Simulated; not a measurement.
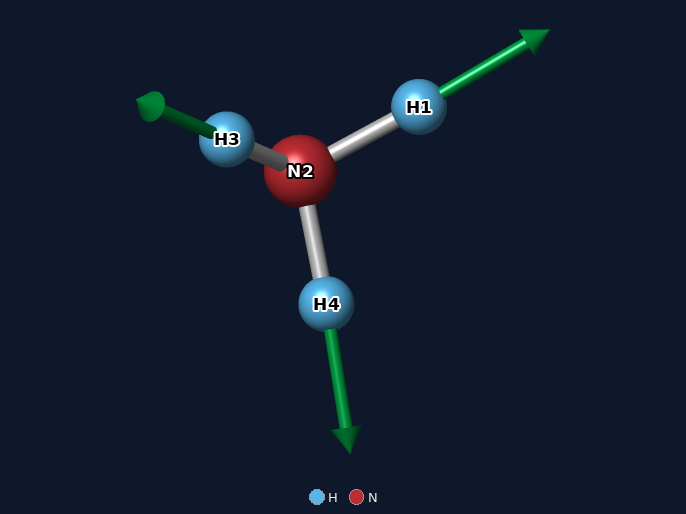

The arrows show one normal mode. Harmonic vibrations computed with RKS PBE0-D4/def2-TZVP at a stationary point of the same level.

**Describe the motion.**

Mostly in-phase stretching of 3 N–H bonds.

**At what wavenumber does it lie?**

3502 cm⁻¹; it is mode 4 of 6 counted from the lowest.

The PBE0-D4/def2-TZVP vibrational analysis behind this (4 atoms in its input) took 0.85 s of wall time on 8 threads of Intel Xeon 6975P-C. The host was shared, and the program was a development build.
